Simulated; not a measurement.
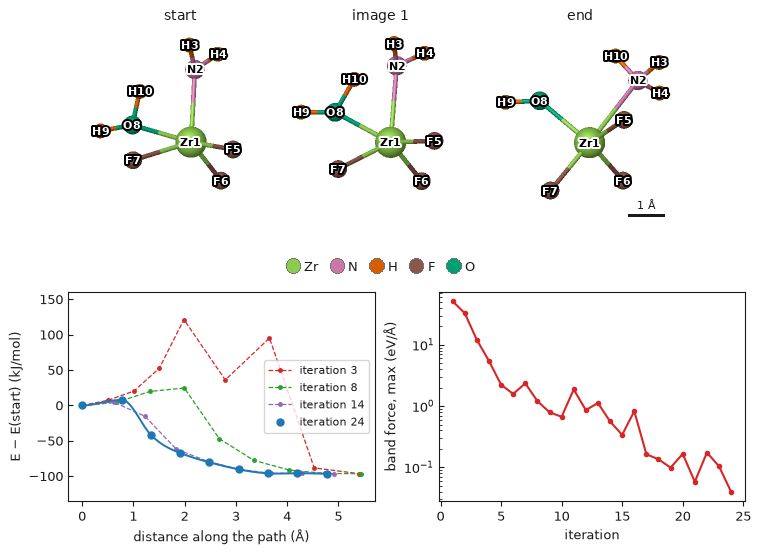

A search for the minimum-energy path of ZrNH4OF3 by the nudged elastic band. Images are numbered from 0 (start) to 8 (end). The plot follows the band through its iterations. Style: ball-and-stick. Shown at a tilt.

Theory: RKS PBE-D4/def2-SVP. Run with 7 movable images; climbing image; force threshold 0.05 eV/Å; iteration limit 60; starting path through a guess of the saddle point.

### Did the band converge, and can the barrier be trusted?

The result is final at these settings. The band converged in 24 iterations. The largest component of the band force went from 51 to 0.04 eV/Å. The climbing image converged on the top of the path. Its vibrational analysis gives one imaginary mode (444i cm⁻¹), as a transition state must have. The first iteration put the highest image at 1053.6 kJ/mol. Forward barrier 8.0 kJ/mol, backward barrier 104.5 kJ/mol, with image 1 at the top; the reaction energy is −96.4 kJ/mol.

Cost: 4.1 min on 4 threads of Arm Neoverse V2, on a shared host, peak memory 0.18 GiB.
